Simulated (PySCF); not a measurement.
```xyz
17
charge 0, multiplicity 1
C     2.8362    1.1730   -0.4604
S     2.4888   -0.1333    0.6442
C     0.7680   -0.1271    0.6069
C     0.0424   -1.1324    1.3016
C    -1.3438   -1.1661    1.3062
C    -1.9298   -0.1111    0.5337
N    -3.3497   -0.0293    0.4450
C    -1.1627    0.9226   -0.0174
N     0.1429    0.9677    0.1803
H     3.5544    0.8853   -1.2458
H     1.8847    1.4890   -0.8331
H     3.1874    1.9888    0.1053
H     0.5808   -1.8610    1.8543
H    -1.9394   -1.7799    1.9784
H    -3.8187    0.7286   -0.0121
H    -3.8767   -0.8708    0.3264
H    -1.7238    1.7017   -0.6797
```

Geometry: a frame of a GFN2-xTB molecular-dynamics simulation, not a minimum.

Work out the structure from the coordinates.

It has 17 atoms: 6 carbon, 8 hydrogen, 2 nitrogen and 1 sulfur (C6H8N2S). As SMILES it reads `CSc1ccc(N)cn1`. Independent rings (smallest set): 1 of 6 members, 1 of them aromatic. Among its groups: thioether. Coordination, clear cases only: 1 C tetrahedral; 1 S bent; 5 C trigonal planar; 1 N bent.

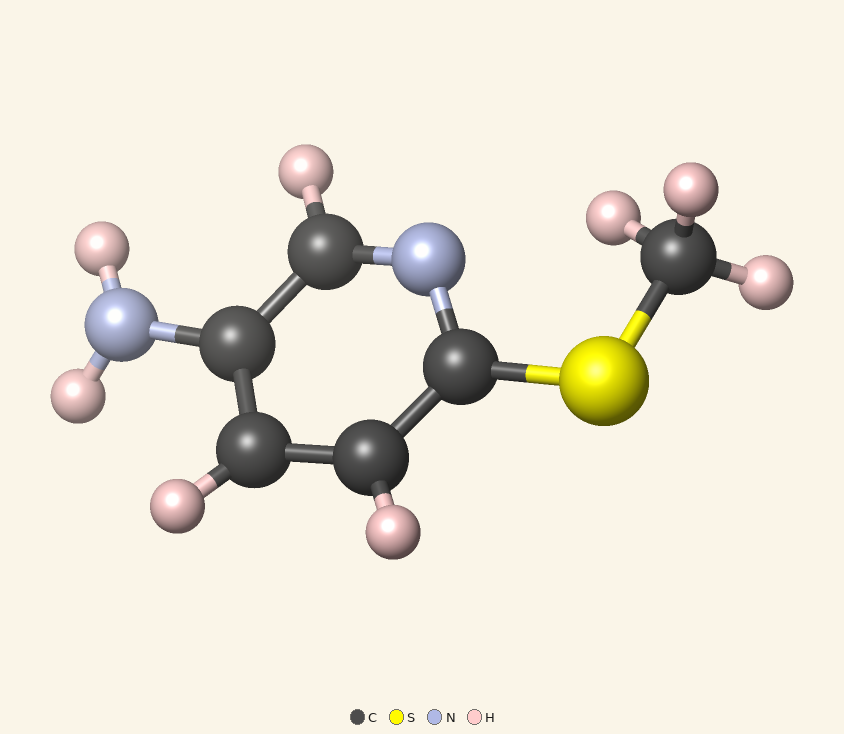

Time and hardware: the PBE0/pcSseg-1 NMR shielding run behind this (17 atoms in its input) took 28 s of wall time on one thread of Intel Xeon Platinum 8488C, with a peak memory of 1 GiB. The host was shared, so the time is rough.
